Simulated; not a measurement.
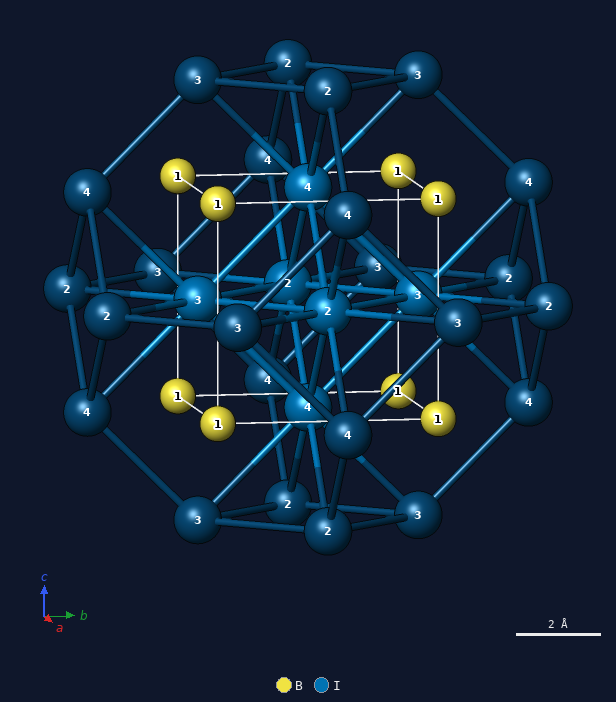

Figure 1. The structure (ball-and-stick view of the cell of the calculation, seen slightly off an axis; neighbours outside the cell are drawn fainter; atoms are numbered from 1 in the order of the input).

**BI$_{3}$: single-point calculation**

The run: single-point calculation of BI$_{3}$ (P4/mmm, 4 atoms in the cell). Method and program: DFT PBE, scalar-relativistic, plane waves, PAW, no spin polarisation.

The structure was made by swapping elements on the sites of another compound; it need not be a known phase. It belongs to a series of runs on one base structure; here: Cu3Pd type (P4/mmm, No. 123). Figures and captions count atoms from 1; the log counts them from 0 in places.

### Output
```
Engine: dft, aarch64-unknown-linux-gnu
Pseudopotentials: kind: paw
Pseudopotential: B, paw, valence charge 3, recommended cutoff 420 eV (normal), B.paw
Pseudopotential: I, paw, valence charge 17, recommended cutoff 420 eV (normal), I.paw
Functional definition: PBE
  parameter kappa = 0.804
  parameter beta = 0.06672455060314922
  exchange = pbe_x(kappa = kappa, mu = beta*pi^2/3)
  correlation = pbe_c(beta = beta)
Crystal: 4 atoms, lattice volume = 152.532 Å³
Basis set: ecut = 420 eV, 2953 PW (Γ), exchange–correlation on 72×72×72 points (8 copies of the dense FFT grid, shifted against one another)
Bands: 33, of which v1, the nominal top of the filled ones, is band 27 counted from 1 (26 counted from 0)
Symmetry: 16 space group operations
Space group: P4/mmm (ITA 123), of the structure as read, at distance tolerance 5.3e-5 Å
k-points: 18 of 64
Non-local potential: B, projectors of the file, l = 0: 2, l = 1: 2, l = 2: 1
Non-local potential: I, projectors of the file, l = 0: 2, l = 1: 2, l = 2: 2, l = 3: 2
PAW form: soft (Blöchl's): semilocal exchange-correlation on the pseudo side does not see the compensation charge
PAW one-centre angular grid: B, 110 points (default); XC on 64 Gauss nodes
PAW one-centre angular grid: I, 590 points (default); XC on 64 Gauss nodes
Initial density: superposition of atomic densities (neutral atoms: chi_scale 0, normalization atom), corrected by the library's trained network
Initial wavefunctions: pseudopotential atomic-orbital guess
Functional: x = pbe(κ = 0.804, μ = 0.2195149727645171), c = pbe(β = 0.06672455060314922)
SCF iter   1: F=—  HF=-22688.630968 eV  |F-HF|=—  |Δ(HF+E_count)|=         —  Δρ=2.18e-3  dr2=2.46e-2  ethr=1.77e-3  ⟨swp⟩=8.9  Hψ=2683  notcnv=0
preconditioner: auto → LDOS  [metal: Δε(μ)=0.031 eV  Ē_g=7.505 eV  σ=0.100 eV  W_gap=0.17  n_scr=26 (ndim 8)  ℏωp=14.7 eV  f_vac=0.013  D(μ)=6.77/eV (n_scr^D=56)  β→1.0]
SCF iter   2: F=—  HF=-22688.625257 eV  |F-HF|=—  |Δ(HF+E_count)|=   5.71e-3  Δρ=5.62e-4  dr2=1.26e-3  ethr=4.55e-5  ⟨swp⟩=1.9  Hψ=799  notcnv=0
SCF iter   3: F=—  HF=-22688.625124 eV  |F-HF|=—  |Δ(HF+E_count)|=   1.33e-4  Δρ=2.78e-4  dr2=9.47e-5  ethr=2.34e-6  ⟨swp⟩=3.0  Hψ=1075  notcnv=0  defer=1
SCF iter   4: F=—  HF=-22688.625028 eV  |F-HF|=—  |Δ(HF+E_count)|=   9.60e-5  Δρ=5.64e-5  dr2=1.01e-5  ethr=1.75e-7  ⟨swp⟩=2.0  Hψ=1063  notcnv=0  defer=1
SCF iter   5: F=—  HF=-22688.625032 eV  |F-HF|=—  |Δ(HF+E_count)|=   3.94e-6  Δρ=1.93e-5  dr2=1.06e-6  ethr=1.87e-8  ⟨swp⟩=2.0  Hψ=716  notcnv=0  defer=1
SCF iter   6: F=-22688.625031 eV  HF=-22688.625031 eV  |F-HF|=2.03e-8  |Δ(HF+E_count)|=   6.74e-8  Δρ=4.48e-6  dr2=5.19e-8  ethr=1.85e-10  ⟨swp⟩=10.2  Hψ=3143  notcnv=0
SCF 1 converged in 6 iterations: F = -22688.625031 eV  dr2 = 5.19e-8
  greatest PAW one-centre occupation: 0.999 electrons in one spin orbital (limit 2), on the I atom at site 2 (counted from 0), in its partial waves of l = 2
```

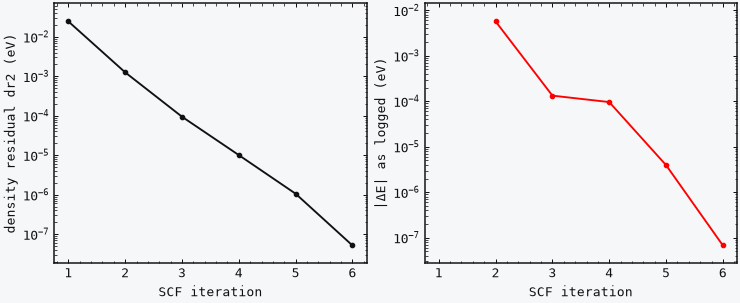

Figure 2. Convergence of the self-consistent field: density residual dr2 and size of the energy change against the SCF iteration. The residual falls at every step.

```
SCF converged after 6 iterations
Free energy (F): -22688.625031 eV
Harris-Foulkes:  -22688.625031 eV  (|F-HF|=2.03e-8)
Internal energy: -22688.590137 eV  (E = F + TS)
E sigma→0 (E₀):  -22688.607584 eV
Entropy (-TS):   -0.034895 eV (-8.724 meV/atom)
Fermi energy:    4.136902 eV
--- Per-component energies (eV) ---
  E_band       = -1214.793705
  E_kinetic    = 588.397753
  E_local      = -6388.976354  (includes V_loc(G=0)·N_el)
  E_nonlocal   = -258.115233
  E_hartree    = 3248.431254
  E_xc         = -406.369538
  E_vxc        = -410.437597  (∫ρ·V_xc dr)
  E_paw        = -14521.451103  (= ΣΔE_a)
  E_vpaw       = -1242.532242  (= ΣTr[D̂ρ^β])
  E_aug_tail   = -0.000047  (compensation charges beyond the density's cutoff)
  E_ewald      = -4950.506868
  E_smearing   = -0.034895  (= −TS)
  E_closure    = -0.000000  (closes the sum)
  Σ components = -22688.625031   (vs F -22688.625031, Δ=0.00e0)
--- Forces (eV/Å), atoms counted from 1 ---
  atom   1  B     -0.00000000     0.00000000     0.00000000
  atom   2  I      0.00000000     0.00000000     0.00000000
  atom   3  I     -0.00000000     0.00000000     0.00000000
  atom   4  I     -0.00000000     0.00000000     0.00000000
  max |Σ_I F_I| component: 2.41e-29 eV/Å
--- Stress (GPa, compression-positive) ---
       -2.353426       0.000000       0.000000
        0.000000      -2.353426       0.000000
        0.000000       0.000000      -2.589536
  P = ⅓ Tr σ = -2.4321 GPa (-24.321 kbar)
--- Band table (eV; the first three rows and the last of 18) ---
  k-point 0: bands = ["-40.3266", "-40.3130", "-40.3130", "-40.2983", "-40.2970", "-40.2860", "-40.2860", "-40.2851", "-40.2806", "-40.2746", "-40.2743", "-40.2484", "-40.2480", "-40.2480", "-40.2469", "-8.3399", "-7.0867", "-7.0768", "-0.9536", "1.0754", "1.0754", "1.1029", "3.2960", "3.2961", "3.2961", "4.1033", "4.1140", "4.1140", "5.8242", "5.8242", "5.8307", "9.3591", "9.9476"]
  k-point 1: bands = ["-40.3266", "-40.3129", "-40.3129", "-40.2984", "-40.2970", "-40.2861", "-40.2861", "-40.2851", "-40.2807", "-40.2746", "-40.2743", "-40.2484", "-40.2480", "-40.2480", "-40.2469", "-8.1947", "-7.2683", "-7.0777", "-1.0922", "1.3104", "1.3104", "1.6610", "3.0249", "3.0249", "3.0806", "3.6800", "3.9890", "3.9890", "5.2856", "5.6033", "5.6033", "10.1283", "10.5675"]
  k-point 2: bands = ["-40.3265", "-40.3128", "-40.3128", "-40.2984", "-40.2970", "-40.2862", "-40.2862", "-40.2851", "-40.2806", "-40.2746", "-40.2742", "-40.2484", "-40.2480", "-40.2480", "-40.2469", "-7.9367", "-7.5723", "-7.0685", "-1.1897", "1.7387", "1.7387", "2.4523", "2.4523", "2.6477", "2.8545", "2.8884", "4.0434", "4.0434", "4.7778", "5.3568", "5.3568", "11.3390", "11.4032"]
  k-point 17: bands = ["-40.3266", "-40.3128", "-40.3128", "-40.2977", "-40.2977", "-40.2865", "-40.2862", "-40.2829", "-40.2829", "-40.2746", "-40.2740", "-40.2483", "-40.2477", "-40.2476", "-40.2476", "-7.5020", "-7.4799", "-7.4799", "-1.0445", "0.2442", "0.9193", "0.9193", "0.9524", "4.4143", "4.4710", "4.4810", "4.5170", "4.5170", "5.7683", "5.7683", "5.7961", "11.0986", "11.2107"]
```

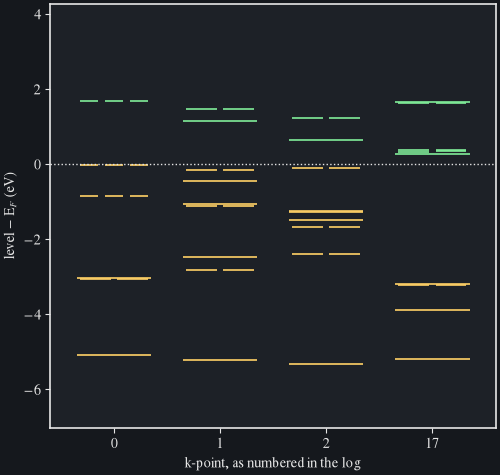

Figure 3. Kohn–Sham levels near the Fermi level (dotted) at the few k-points that the log prints; levels within 0.02 eV of each other stand side by side. The system is metallic on the full mesh.

This output came from the following input.

### Input
```yaml
crystal:
  lattice:
    - [5.3614509647, 0.0, 0.0]
    - [0.0, 5.3614509647, 0.0]
    - [0.0, 0.0, 5.3063427319]
  atoms:
    - { symbol: B, position: [0.0, 0.0, 0.0] }
    - { symbol: I, position: [0.0, 0.5, 0.5] }
    - { symbol: I, position: [0.5, 0.0, 0.5] }
    - { symbol: I, position: [0.5, 0.5, 0.0] }
basis:
  ecutwfc: 420
kpoints:
  mp_grid: { grid: [4, 4, 4] }
hamiltonian:
  xc: pbe
scf:
  occupations: { method: gaussian, width: 0.1 }
  lower_state_search: "off"
output:
  forces: true
  stress: true
  eigenvalues: true
```

Launched with:
```bash
dft run input.yaml --threads 1 --pin off --max-ram 2560MiB --backend cpu --events-out ev --progress --plain --runs-dir out
```

### Key numbers

| quantity | value |
| --- | --- |
| outcome | converged |
| space group (tolerance 0.01 Å) | P4/mmm (123) |
| electrons treated | 54 |
| free energy | −22688.6250 eV |
| Fermi energy | 4.137 eV |
| gap on the k-point mesh | none (metallic) |
| pressure | −2.43 GPa |
| largest force (length of the vector) | under 0.001 eV/Å |
| hardware | 1 thread of Arm Neoverse V2, 24 GiB of memory available, shared host |
| wall time | 4.9 s |
| peak memory | 0.38 GiB |
